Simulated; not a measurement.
# Geometry relaxation, with input and output: InNH4ClO2

InNH4ClO2, multiplicity 2, computed with UHF/def2-SVP.

It belongs to a series of runs on one base structure; here: end point A relaxed.

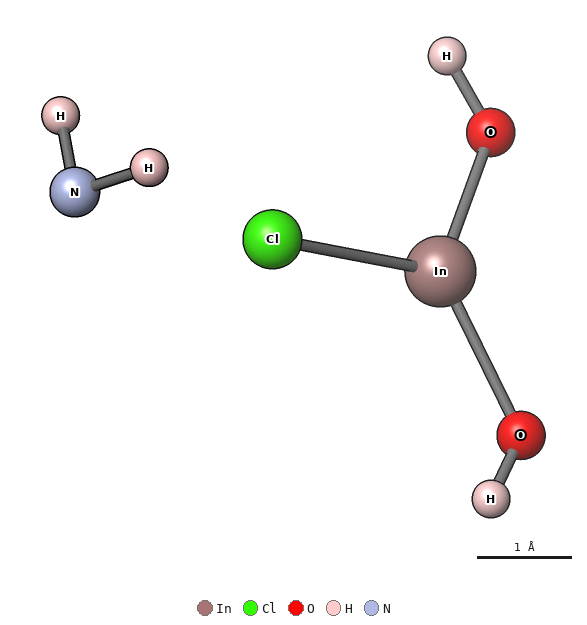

The input geometry (ball-and-stick view, seen at a tilt). Sticks mark near contacts.

### The input
```yaml
crystal:
  periodic: [false, false, false]
  atoms:
    - { symbol: In, position_ang: [-0.019502, -0.301446, -0.164205] }
    - { symbol: Cl, position_ang: [0.148469, -0.328724, 2.243693] }
    - { symbol: O, position_ang: [1.630247, -0.311503, -1.217415] }
    - { symbol: H, position_ang: [2.455458, -0.348829, -0.759092] }
    - { symbol: O, position_ang: [-1.797149, -0.26469, -0.98367] }
    - { symbol: H, position_ang: [-2.557525, -0.278731, -0.423261] }
    - { symbol: "N", position_ang: [0.300105, -0.240917, 5.181437] }
    - { symbol: H, position_ang: [-0.682149, -0.48325, 5.096964] }
    - { symbol: H, position_ang: [0.312246, 0.75949, 5.009149] }
magnetization:
  spin_polarized: true
  initial_magnetization: 1
basis:
  gaussian: { orbitals: def2-SVP }
hamiltonian:
  xc: hf
relax:
  f_tol: 0.03
  max_steps: 50
```

Run on 4 threads of Arm Neoverse N1, 24 GiB of memory available, shared host.

Run as:
```bash
dft run input.yaml --threads 4 --pin off --max-ram 5120MiB --backend cpu --events-out ev --progress --plain --runs-dir out
```

### Output
```
The last accepted step is kept in [file] (removed where the run ends without a failure and the disk answers)
Engine: dft, aarch64-unknown-linux-gnu
Functional definition: HF
  exchange = exact_x
  correlation = 0
1201 factors; integrals over basis functions are off by at most 4.6e-4 eV
mean field evaluation 1: about -23257.5673 eV, gradient 3.7e1 eV
mean field evaluation 2: about -23257.5745 eV, gradient 3.7e1 eV
mean field evaluation 4: about -23263.4031 eV, gradient 2.8e0 eV
mean field evaluation 8: about -23263.4684 eV, gradient 1.7e-1 eV
mean field evaluation 16: about -23261.1859 eV, gradient 7.1e-1 eV
mean field -23263.46905600 eV, -854.9167192622 hartree, gradient 1.7e-5 eV, S^2 0.757839; 0 other end points of the search recorded, 0 dependent functions left out
the calculation of the forces begins
reference -23263.46905600 eV, -854.9167192622 hartree; 33, 32 occupied and 73, 74 virtual orbitals, 1201 factors
relax step   1: F+E_penalty+E_count = -23263.46905600 eV  Δ(F+E_penalty+E_count) = +0.000e0 eV  max|allowed force component| = 1.112e0 eV/Å  Δτ_max = 0.0000 Å  (49 SCF iters, accepted)
these checks for a lower state are left out or cut short: starts, cluster_reference, orbital_swaps, neighbouring_geometries, increment
1201 factors; integrals over basis functions are off by at most 5.5e-4 eV
mean field -23263.52741420 eV, -854.9188638867 hartree, gradient 1.5e-5 eV, S^2 0.758197; 0 other end points of the search recorded, 0 dependent functions left out
[... from here on the field's lines of each further geometry are left out, up to the last ...]
relax step   2: F+E_penalty+E_count = -23263.52741420 eV  Δ(F+E_penalty+E_count) = -5.836e-2 eV  max|allowed force component| = 9.381e-1 eV/Å  Δτ_max = 0.1965 Å  (45 SCF iters, accepted)
relax step   3: F+E_penalty+E_count = -23263.56092872 eV  Δ(F+E_penalty+E_count) = -3.351e-2 eV  max|allowed force component| = 9.547e-1 eV/Å  Δτ_max = 0.1947 Å  (45 SCF iters, accepted)
relax step   4: F+E_penalty+E_count = -23263.58063972 eV  Δ(F+E_penalty+E_count) = -1.971e-2 eV  max|allowed force component| = 6.299e-1 eV/Å  Δτ_max = 0.0787 Å  (38 SCF iters, accepted)
relax step   5: F+E_penalty+E_count = -23263.60058850 eV  Δ(F+E_penalty+E_count) = -1.995e-2 eV  max|allowed force component| = 1.843e-1 eV/Å  Δτ_max = 0.2000 Å  (44 SCF iters, accepted)
relax step   6: F+E_penalty+E_count = -23263.56844026 eV  Δ(F+E_penalty+E_count) = +3.215e-2 eV  max|allowed force component| = 1.332e0 eV/Å  Δτ_max = 0.0939 Å  (45 SCF iters, rejected (line search))
relax step   7: F+E_penalty+E_count = -23263.60356014 eV  Δ(F+E_penalty+E_count) = -2.972e-3 eV  max|allowed force component| = 1.028e-1 eV/Å  Δτ_max = 0.0470 Å  (39 SCF iters, accepted)
relax step   8: F+E_penalty+E_count = -23263.59686617 eV  Δ(F+E_penalty+E_count) = +6.694e-3 eV  max|allowed force component| = 8.730e-1 eV/Å  Δτ_max = 0.0992 Å  (43 SCF iters, rejected (line search))
relax step   9: F+E_penalty+E_count = -23263.60524901 eV  Δ(F+E_penalty+E_count) = -1.689e-3 eV  max|allowed force component| = 1.340e-1 eV/Å  Δτ_max = 0.0482 Å  (39 SCF iters, accepted)
relax step  10: F+E_penalty+E_count = -23263.60648951 eV  Δ(F+E_penalty+E_count) = -1.241e-3 eV  max|allowed force component| = 8.532e-3 eV/Å  Δτ_max = 0.0500 Å  (44 SCF iters, accepted)
relax step  11: F+E_penalty+E_count = -23263.60556403 eV  Δ(F+E_penalty+E_count) = +9.255e-4 eV  max|allowed force component| = 2.925e-1 eV/Å  Δτ_max = 0.0522 Å  (44 SCF iters, rejected (line search))
relax step  12: F+E_penalty+E_count = -23263.60662021 eV  Δ(F+E_penalty+E_count) = -1.307e-4 eV  max|allowed force component| = 5.144e-2 eV/Å  Δτ_max = 0.0253 Å  (39 SCF iters, accepted)
the calculation of the forces begins
reference -23263.60668873 eV, -854.9217771717 hartree; 33, 32 occupied and 73, 74 virtual orbitals, 1201 factors
relax step  13: F+E_penalty+E_count = -23263.60668873 eV  Δ(F+E_penalty+E_count) = -6.852e-5 eV  max|allowed force component| = 1.919e-2 eV/Å  Δτ_max = 0.0180 Å  (39 SCF iters, accepted)
```

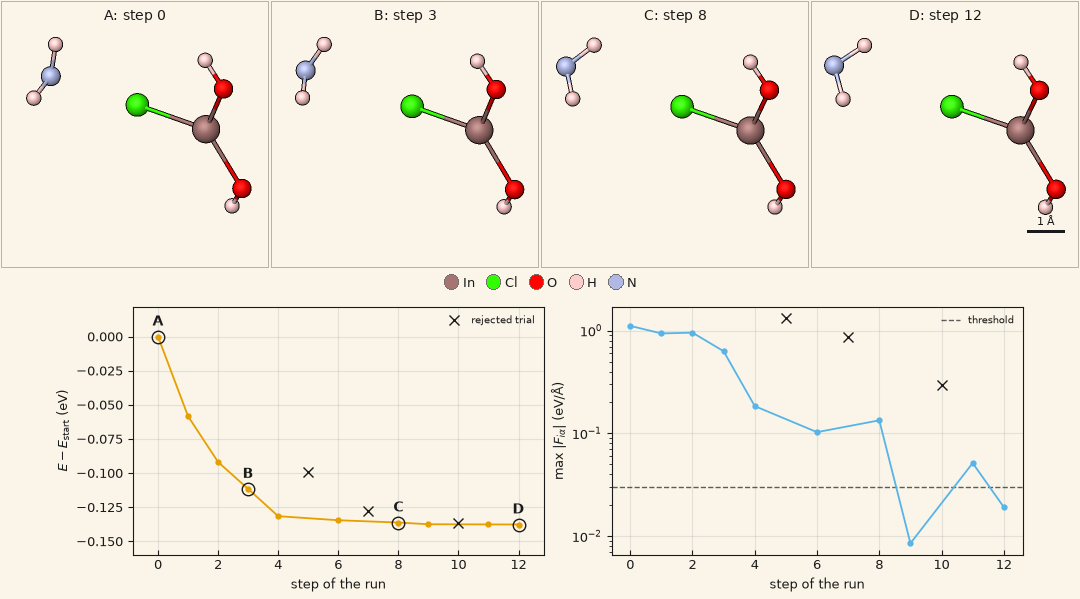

Frames of the relaxation (ball-and-stick view, seen at a tilt) above the curves, on which the letters mark them (the first geometry is step 0 here and step 1 in the log).

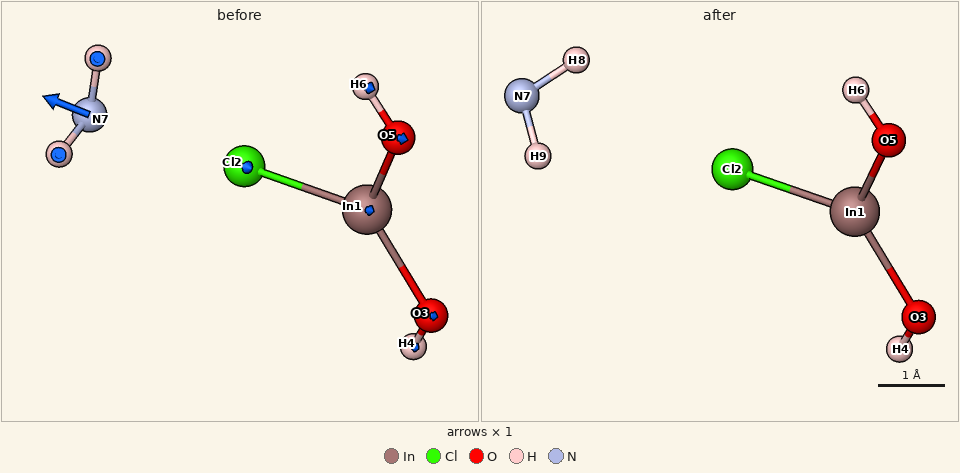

Before (left) and after (right) the relaxation, at one scale (ball-and-stick view, seen at a tilt). The blue arrows give the displacements, at true length. Over 12 geometry steps the energy falls by 0.138 eV. The largest force component goes from 1.1 to 0.019 eV/Å. The line search rejected the trial steps at points 5, 7, 10 (counted from 0) and went back. N7 moves most after the best rigid fit: 0.79 Å. Largest moves by element: N 0.79 Å, H 0.31 Å, Cl 0.22 Å, O 0.19 Å, In 0.15 Å. Among the contacts that change: In1–Cl2 2.414 → 2.357 Å. (Atoms are counted from 1 in the order of the input.)

```
1201 factors; integrals over basis functions are off by at most 2.3e-4 eV
mean field -23263.60668873 eV, -854.9217771717 hartree, gradient 1.5e-5 eV, S^2 0.757576; 1 other end points of the search recorded, 0 dependent functions left out
the calculation of the forces begins
reference -23263.60668873 eV, -854.9217771717 hartree; 33, 32 occupied and 73, 74 virtual orbitals, 1201 factors
Total energy: -23263.60668873 eV, -854.9217771717 hartree
Atom 0 at    -0.041447    -0.301917    -0.316380 Å, force    -0.002089     0.002744     0.000520 eV/Å
Atom 1 at     0.083804    -0.272755     2.037223 Å, force     0.001160    -0.001788     0.000012 eV/Å
Atom 2 at     1.621839    -0.333974    -1.346912 Å, force    -0.001039    -0.000653    -0.001872 eV/Å
Atom 3 at     2.446450    -0.340357    -0.886036 Å, force     0.001196     0.000106     0.001097 eV/Å
Atom 4 at    -1.803904    -0.291723    -1.166865 Å, force     0.007137    -0.001654    -0.005002 eV/Å
Atom 5 at    -2.575707    -0.275512    -0.622537 Å, force    -0.005846     0.000789     0.004973 eV/Å
Atom 6 at     0.003869     0.049109     5.847335 Å, force     0.000640    -0.001758    -0.019189 eV/Å
Atom 7 at    -0.473411    -0.632010     5.263512 Å, force    -0.000212     0.001669     0.009641 eV/Å
Atom 8 at     0.528707     0.600541     5.174260 Å, force    -0.000948     0.000545     0.009820 eV/Å
Dipole moment:     0.023156    -0.046766    -0.328971 e Å
```

### Trajectory as extended XYZ (Å, eV, eV/Å), 11 of the 13 frames kept, from step=1 to step=13
```
9
Properties=species:S:1:pos:R:3:forces:R:3 step=1 energy=-23263.46906
In   -0.0195   -0.3014   -0.1642    0.0562  -0.0146   0.7553
Cl    0.1485   -0.3287    2.2437   -0.0839   0.0077  -1.1118
O     1.6302   -0.3115   -1.2174   -0.0267   0.0005   0.0127
H     2.4555   -0.3488   -0.7591    0.0204   0.0014   0.0001
O    -1.7971   -0.2647   -0.9837    0.0106  -0.0004   0.0125
H    -2.5575   -0.2787   -0.4233   -0.0015   0.0020  -0.0006
N     0.3001   -0.2409    5.1814    0.0199   0.0092   0.3712
H    -0.6821   -0.4833    5.0970   -0.0025  -0.0096  -0.0192
H     0.3122    0.7595    5.0091    0.0076   0.0037  -0.0201
9
Properties=species:S:1:pos:R:3:forces:R:3 step=2 energy=-23263.52741
In   -0.0209   -0.3033   -0.1880   -0.0344   0.0015  -0.5353
Cl    0.1372   -0.3295    2.1195    0.0302  -0.0054   0.5615
O     1.6350   -0.3123   -1.2290    0.0435  -0.0008  -0.0674
H     2.4574   -0.3476   -0.7649   -0.0081   0.0022  -0.0113
O    -1.8031   -0.2654   -0.9943   -0.0532   0.0006  -0.0653
H    -2.5589   -0.2774   -0.4275    0.0109   0.0017  -0.0070
N     0.2877   -0.2175    5.3762   -0.9381   0.7117  -0.5389
H    -0.6691   -0.4940    5.0896    0.8048   0.0564   0.3029
H     0.3251    0.7482    5.0020    0.1443  -0.7677   0.3609
9
Properties=species:S:1:pos:R:3:forces:R:3 step=3 energy=-23263.56093
In   -0.0236   -0.3047   -0.2292   -0.0052   0.0005  -0.0349
Cl    0.1337   -0.3300    2.1181   -0.0039   0.0003   0.0003
O     1.6347   -0.3139   -1.2688   -0.0097  -0.0018  -0.0044
H     2.4553   -0.3453   -0.8013    0.0040   0.0016  -0.0144
O    -1.8078   -0.2669   -1.0340    0.0104  -0.0021  -0.0150
H    -2.5608   -0.2751   -0.4635   -0.0024   0.0016  -0.0069
N     0.2287   -0.1583    5.5520   -0.7696   0.5453  -0.9547
H    -0.6296   -0.5202    5.0984    0.6855   0.0974   0.4901
H     0.3596    0.7159    5.0118    0.0910  -0.6428   0.5401
9
Properties=species:S:1:pos:R:3:forces:R:3 step=5 energy=-23263.60059
In   -0.0344   -0.3044   -0.2709   -0.0508  -0.0149  -0.1299
Cl    0.0775   -0.2789    2.0777    0.0054   0.0085   0.0429
O     1.6164   -0.3416   -1.3232    0.0633   0.0099   0.0390
H     2.4599   -0.3345   -0.8945   -0.1201  -0.0049  -0.0080
O    -1.7912   -0.2979   -1.1419   -0.0858   0.0145   0.1167
H    -2.5805   -0.2656   -0.6184    0.1843  -0.0113  -0.0768
N     0.1346   -0.0597    5.7801   -0.0087  -0.0146   0.0785
H    -0.5426   -0.5811    5.2313    0.0172   0.0160  -0.0239
H     0.4505    0.6651    5.1434   -0.0050  -0.0033  -0.0386
9
Properties=species:S:1:pos:R:3:forces:R:3 step=6 energy=-23263.56844 accepted=F
In   -0.0434   -0.3373   -0.2793    0.0951   0.2046   0.0329
Cl    0.0867   -0.2620    2.0712    0.0050  -0.0681   0.0079
O     1.6101   -0.3296   -1.3269   -0.2110  -0.0593  -0.1106
H     2.4431   -0.3537   -0.8898    0.1793  -0.0047   0.1236
O    -1.7932   -0.2046   -1.1317    1.2623   0.1225  -0.9359
H    -2.5733   -0.3354   -0.6614   -1.3323  -0.1953   0.8712
N     0.0751   -0.0072    5.8079    0.1444   0.0740   0.6018
H    -0.4947   -0.6120    5.2416   -0.2349  -0.2380  -0.3260
H     0.4797    0.6433    5.1519    0.0922   0.1643  -0.2648
9
Properties=species:S:1:pos:R:3:forces:R:3 step=7 energy=-23263.60356
In   -0.0366   -0.3038   -0.2811   -0.0344  -0.0077  -0.0921
Cl    0.0776   -0.2751    2.0690    0.0048   0.0050   0.0312
O     1.6174   -0.3394   -1.3275    0.0507   0.0059   0.0318
H     2.4549   -0.3363   -0.8882   -0.0818  -0.0032  -0.0099
O    -1.7940   -0.2958   -1.1474   -0.0446   0.0073   0.0680
H    -2.5777   -0.2691   -0.6177    0.1028  -0.0060  -0.0415
N     0.1025   -0.0327    5.8011   -0.0126   0.0009   0.0318
H    -0.5248   -0.5941    5.2322    0.0192   0.0123  -0.0070
H     0.4710    0.6477    5.1431   -0.0041  -0.0145  -0.0123
9
Properties=species:S:1:pos:R:3:forces:R:3 step=8 energy=-23263.59687 accepted=F
In   -0.0417   -0.2998   -0.3020    0.0110   0.0019  -0.0074
Cl    0.0792   -0.2662    2.0509    0.0024  -0.0014   0.0093
O     1.6207   -0.3364   -1.3334    0.0237   0.0008   0.0075
H     2.4471   -0.3406   -0.8750   -0.0210  -0.0003  -0.0074
O    -1.8015   -0.2882   -1.1558    0.0885  -0.0054  -0.0848
H    -2.5748   -0.2801   -0.6169   -0.1048   0.0042   0.0769
N     0.0320    0.0257    5.8394    0.0253   0.0238  -0.8730
H    -0.4870   -0.6235    5.2341    0.2151   0.2679   0.3847
H     0.5161    0.6106    5.1423   -0.2402  -0.2914   0.4942
9
Properties=species:S:1:pos:R:3:forces:R:3 step=9 energy=-23263.60525
In   -0.0409   -0.2971   -0.3194    0.0117  -0.0191   0.0158
Cl    0.0837   -0.2730    2.0339   -0.0026   0.0070   0.0131
O     1.6270   -0.3336   -1.3409    0.0672   0.0043   0.0224
H     2.4462   -0.3445   -0.8684   -0.0424   0.0016  -0.0396
O    -1.8061   -0.2959   -1.1625   -0.1340   0.0117   0.0821
H    -2.5713   -0.2756   -0.6049    0.0983  -0.0041  -0.0957
N     0.0747   -0.0095    5.8331    0.0037   0.0325  -0.0431
H    -0.5109   -0.6019    5.2514   -0.0005  -0.0138   0.0104
H     0.4878    0.6324    5.1613   -0.0014  -0.0201   0.0344
9
Properties=species:S:1:pos:R:3:forces:R:3 step=11 energy=-23263.60556 accepted=F
In   -0.0411   -0.3017   -0.3147   -0.0114  -0.0084  -0.0061
Cl    0.0835   -0.2714    2.0389    0.0021   0.0021  -0.0018
O     1.6210   -0.3367   -1.3473   -0.0146   0.0035  -0.0070
H     2.4467   -0.3376   -0.8888    0.0117  -0.0011   0.0094
O    -1.8033   -0.3001   -1.1668    0.0187   0.0069  -0.0045
H    -2.5763   -0.2668   -0.6251   -0.0057  -0.0035   0.0095
N    -0.0031    0.0542    5.8510    0.0172  -0.0337  -0.2925
H    -0.4680   -0.6383    5.2628    0.0766   0.1233   0.1385
H     0.5309    0.5998    5.1737   -0.0945  -0.0890   0.1544
9
Properties=species:S:1:pos:R:3:forces:R:3 step=12 energy=-23263.60662
In   -0.0412   -0.3021   -0.3150   -0.0027   0.0043   0.0003
Cl    0.0838   -0.2717    2.0386    0.0005  -0.0019  -0.0015
O     1.6221   -0.3334   -1.3457   -0.0021  -0.0018  -0.0021
H     2.4467   -0.3418   -0.8850    0.0020   0.0006   0.0017
O    -1.8035   -0.2918   -1.1658    0.0077  -0.0020  -0.0041
H    -2.5755   -0.2758   -0.6218   -0.0053   0.0007   0.0048
N     0.0178    0.0378    5.8469   -0.0021  -0.0028  -0.0514
H    -0.4801   -0.6268    5.2604    0.0087   0.0111   0.0257
H     0.5201    0.6071    5.1709   -0.0067  -0.0081   0.0266
9
Properties=species:S:1:pos:R:3:forces:R:3 step=13 energy=-23263.60669
In   -0.0414   -0.3019   -0.3164   -0.0021   0.0027   0.0005
Cl    0.0838   -0.2728    2.0372    0.0012  -0.0018   0.0000
O     1.6218   -0.3340   -1.3469   -0.0010  -0.0007  -0.0019
H     2.4465   -0.3404   -0.8860    0.0012   0.0001   0.0011
O    -1.8039   -0.2917   -1.1669    0.0071  -0.0017  -0.0050
H    -2.5757   -0.2755   -0.6225   -0.0058   0.0008   0.0050
N     0.0039    0.0491    5.8473    0.0006  -0.0018  -0.0192
H    -0.4734   -0.6320    5.2635   -0.0002   0.0017   0.0096
H     0.5287    0.6005    5.1743   -0.0009   0.0005   0.0098
```

### Summary

- outcome: converged
- total energy: −23263.6067 eV
- mean-field energy: −23263.6067 eV
- ⟨S²⟩: 0.758
- largest force (length of the vector) at the end: 0.019 eV/Å
- wall time: 40 s (CPU time 2.4 min)
- peak memory: 0.32 GiB
